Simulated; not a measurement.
**C₂H₆KSn (doublet): density, localisation and related maps**

Input file:

```
crystal:
  periodic: [false, false, false]
  atoms:
    - symbol: C
      position_ang: [-0.899320, 1.682357, 1.062592]
    - symbol: C
      position_ang: [-1.124505, 1.077232, -0.325783]
    - symbol: K
      position_ang: [-2.740545, -1.105539, 0.981432]
    - symbol: Sn
      position_ang: [0.037862, -0.905903, -0.801679]
    - symbol: H
      position_ang: [-1.315984, 1.065645, 1.887655]
    - symbol: H
      position_ang: [-1.335485, 2.692606, 1.183718]
    - symbol: H
      position_ang: [0.176616, 1.763219, 1.289747]
    - symbol: H
      position_ang: [-0.702499, 1.762762, -1.079858]
    - symbol: H
      position_ang: [-2.205223, 1.038398, -0.575650]
    - symbol: H
      position_ang: [-1.581125, -1.751485, -1.198370]
basis:
  gaussian:
    orbitals: def2-TZVPD
magnetization:
  spin_polarized: true
  initial_magnetization: 1
hamiltonian:
  xc: pbe0
output: {forces: true, orbitals: {seedname: orbitals}}
```

Launched as:

```sh
dft run input.yaml --threads 2 --pin off --max-ram 4350MiB --events-out events.jsonl --progress --plain --runs-dir runs
```

Geometry: B3LYP-D3(BJ)/def2-SVP; core potentials replace the inner electrons of Sn.

All numbers below come from isolated molecule in a Gaussian basis; Kohn-Sham density functional theory, functional PBE0.

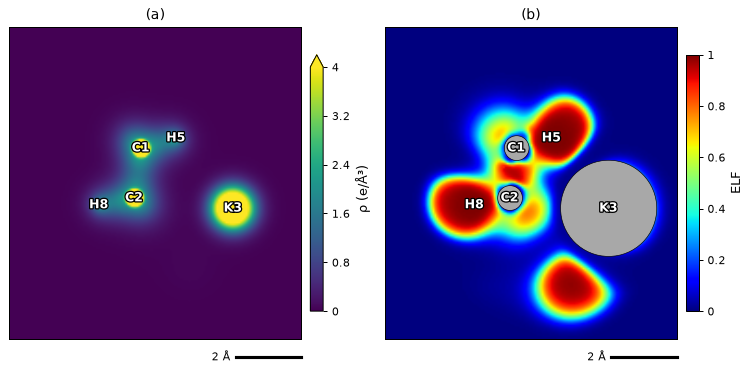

Figure 1. (a) electron density; (b) ELF on the plane of atoms C2, C1 and K3. Grey discs cover the atomic cores in the ELF map.

Describe what can be read from this map.

Answer. The section cuts through C, K and H sites. C–C (1.53 Å): ρ at the midpoint is about 1.6 e/Å³; the ELF peaks at about 0.95 between the atoms, as expected for localised, covalent bonding. C–K (3.01 Å): the density is about 0.08 e/Å³ at the midpoint; the ELF is about 0.05 at the midpoint. C–H (1.11 Å): the density is about 1.9 e/Å³ at the midpoint; the ELF climbs to about 1 towards the hydrogen, as it does in any bond to H: a covalent bond by its length. C–K (3.34 Å): the density is about 0.05 e/Å³ at the midpoint; the ELF is about 0 at the midpoint.

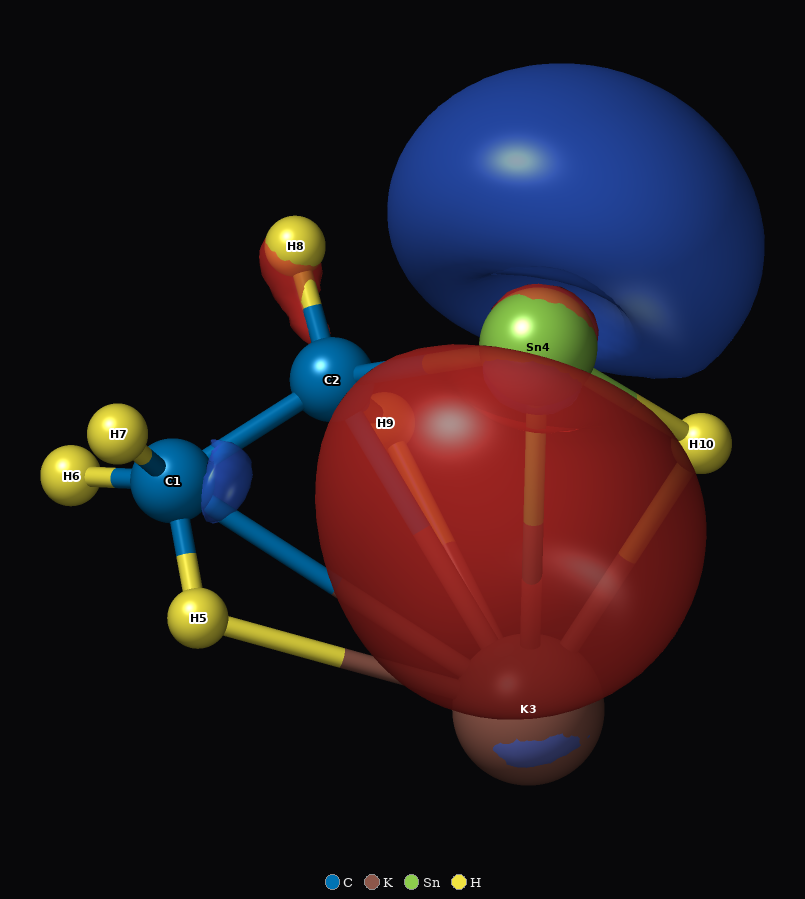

Figure 2. One frontier orbital at ±0.1 Å⁻³ᐟ² (red and blue are the two phases), seen across its widest extent.

Which orbital is it: HOMO (α) or LUMO (α)?

Answer. The HOMO (α), at −3.59 eV. Its weight (Hirshfeld) is mainly on Sn4 (about 75 %) and K3 (about 15 %).

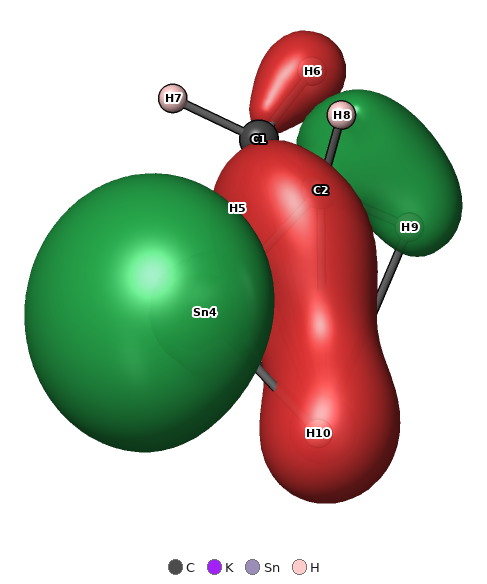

Figure 3. The HOMO−1 (α) at ±0.1 Å⁻³ᐟ² (green and red are the two phases), seen at an oblique angle.

What is the character of this orbital?

Answer. By Hirshfeld shares it lies mainly on Sn4 (about 60 %), C2 (about 20 %) and H10 (about 10 %). Its energy is −5.27 eV.

The run behind this (10 atoms in its input) took 19 s of wall time on 2 threads of Intel Xeon at 2.7 GHz. The host was shared, and the program was a development build.
